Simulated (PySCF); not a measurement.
# Excited-state calculation, with input and output: C5H9NOSi

C5H9NOSi, computed with TDDFT KT3/6-311G**, vertical, gas phase, core orbitals frozen in the response (PySCF 2.14.0).

The geometry comes from this level: GFN2-xTB. It belongs to a series of runs on one base structure; here: KT3/6-311G**; 1 states; grid level 4.

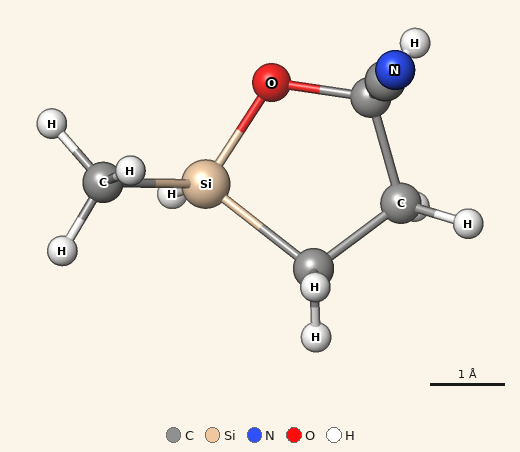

*The input geometry (ball-and-stick view, seen at a tilt).*

### Input
```
{"job": {"kind": "uv", "xc": "KT3", "basis": "6-311G**", "nstates": 1, "ntriplets": 2, "tda": false, "grid": 4}, "charge": 0, "multiplicity": 1}
C      2.367998     0.810862    -0.243807
Si     1.089267    -0.471454     0.293896
C     -0.269216    -0.868333    -0.987615
C     -1.517154    -0.886645    -0.109266
C     -1.301362     0.175558     0.985357
C     -1.633282     1.486430     0.456197
N     -1.873938     2.511937     0.012642
O      0.041312     0.152586     1.402718
H      2.987751     1.096942     0.599518
H      1.901238     1.712493    -0.631718
H      3.021549     0.410596    -1.010752
H      1.664032    -1.674845     0.897810
H     -0.155284    -1.809537    -1.517656
H     -0.350033    -0.079810    -1.736338
H     -2.435296    -0.684848    -0.663119
H     -1.609039    -1.857829     0.379381
H     -1.935541    -0.012073     1.862842
```

The first line tells a small driver script what to run in PySCF; the rest is the geometry in Å.

Hardware: 1 CPU thread, shared host.

Launch command:
```bash
OMP_NUM_THREADS=1 python <driver script> task.json out
```

### The program's output
```
coarse grid: 14784 points
cycle   1  E = -622.7059847164  dE =  9.466e-01  |g| = 9.998e-01  |ddm| = 3.418e+00
cycle   2  E = -622.0480596432  dE =  6.579e-01  |g| = 2.001e+00  |ddm| = 3.254e+00
cycle   3  E = -622.8766563370  dE = -8.286e-01  |g| = 4.132e-01  |ddm| = 2.624e+00
cycle   4  E = -622.9096949445  dE = -3.304e-02  |g| = 1.790e-01  |ddm| = 3.767e-01
cycle   5  E = -622.9152675901  dE = -5.573e-03  |g| = 8.866e-02  |ddm| = 2.067e-01
cycle   6  E = -622.9169310821  dE = -1.663e-03  |g| = 1.470e-02  |ddm| = 7.924e-02
cycle   7  E = -622.9169831477  dE = -5.207e-05  |g| = 3.728e-03  |ddm| = 1.767e-02
cycle   8  E = -622.9169861605  dE = -3.013e-06  |g| = 1.196e-03  |ddm| = 4.512e-03
final grid: 369472 points
cycle   9  E = -622.8878113853  dE = -3.983e-04  |g| = 1.928e-02  |ddm| = 5.649e-02
cycle  10  E = -622.8877224211  dE =  8.896e-05  |g| = 2.707e-02  |ddm| = 3.701e-02
cycle  11  E = -622.8878486922  dE = -1.263e-04  |g| = 7.828e-03  |ddm| = 2.813e-02
cycle  12  E = -622.8878574907  dE = -8.799e-06  |g| = 3.770e-03  |ddm| = 7.143e-03
cycle  13  E = -622.8878605066  dE = -3.016e-06  |g| = 1.106e-03  |ddm| = 3.218e-03
cycle  14  E = -622.8878607734  dE = -2.669e-07  |g| = 2.473e-04  |ddm| = 1.134e-03
cycle  15  E = -622.8878607866  dE = -1.321e-08  |g| = 6.089e-05  |ddm| = 2.570e-04
cycle  16  E = -622.8878607876  dE = -9.359e-10  |g| = 1.141e-05  |ddm| = 7.027e-05
```

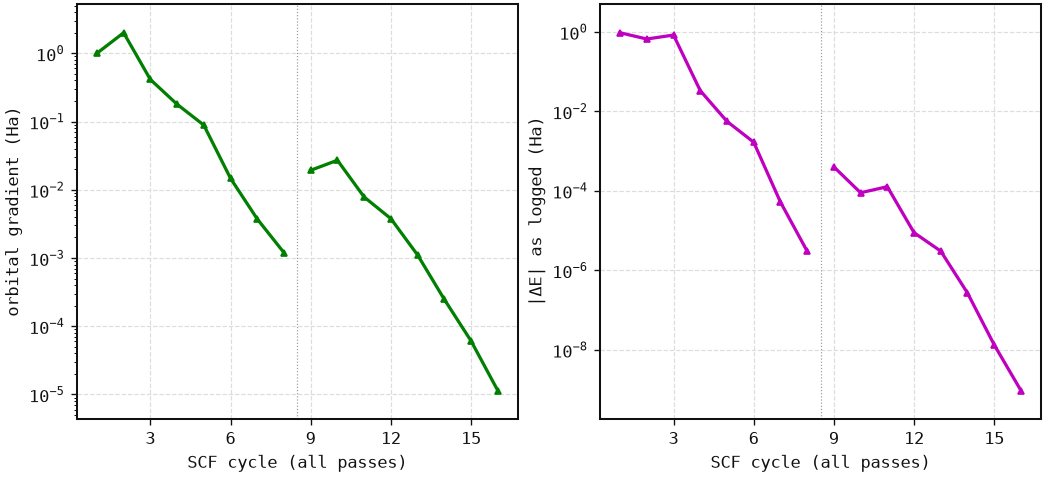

*Convergence of the self-consistent field: orbital gradient and size of the energy change against the SCF cycle. The dotted line marks the change from a coarse to the final integration grid.*

The first 8 cycles use a coarse grid, the final grid takes over at cycle 9, and the field converges after 16 cycles in all.

```
converged SCF energy = -622.8878607876

Static polarisability (au): isotropic 80.488, principal 67.408 84.168 89.887

Singlet excitations
state   eV       nm        f      main configurations
  1   6.4925    191.0   0.00654   H->L 0.97

Triplet excitations (Tamm-Dancoff, eV): 6.0388 6.3412
```

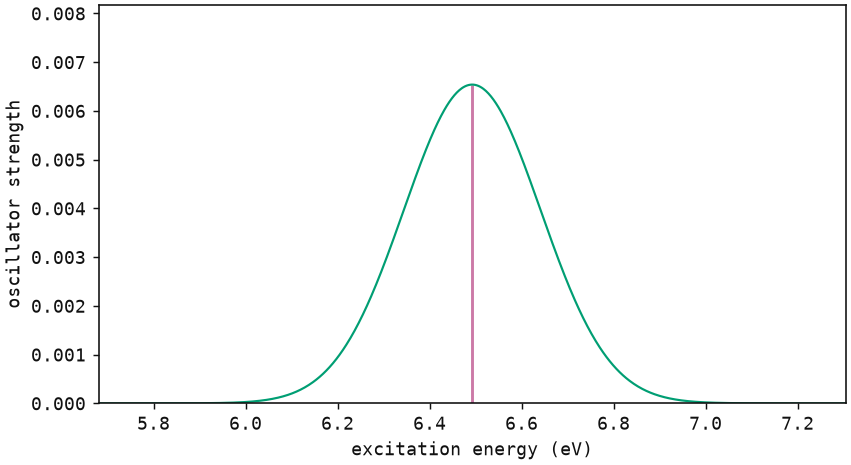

*Computed excitations as sticks (degenerate states added up, dark ones marked on the axis), with a Gaussian envelope of 0.35 eV full width at half maximum, scaled to the tallest.*

Of the 1 states the lowest lies at 6.49 eV (f = 0.007); the strongest line is at 6.49 eV, or 191 nm (f = 0.007).

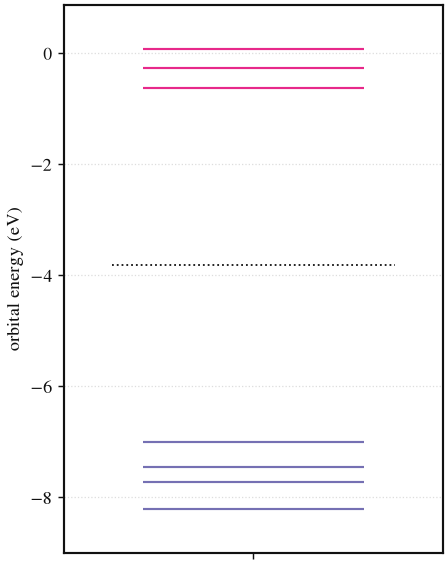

*Orbital energies near the frontier; the dotted line parts filled from empty levels, and levels within 0.02 eV of each other stand side by side.*

Highest filled −7.01 eV, lowest empty −0.64 eV, 6.37 eV apart.

### Key numbers

```csv
quantity,value
outcome,converged
total energy,−622.887861 hartree
HOMO,−7.01 eV
LUMO,−0.64 eV
dipole moment,3.44 D
mean polarisability,80.49 a.u.
lowest singlet excitation,6.49 eV
wall time,59 s
peak memory,0.74 GiB
```

### Notes

Settings chosen away from the usual ones: KT3/6-311G**; 1 states; grid level 4.

Hardware: one thread of Arm Neoverse V1. The machine was shared with other jobs.
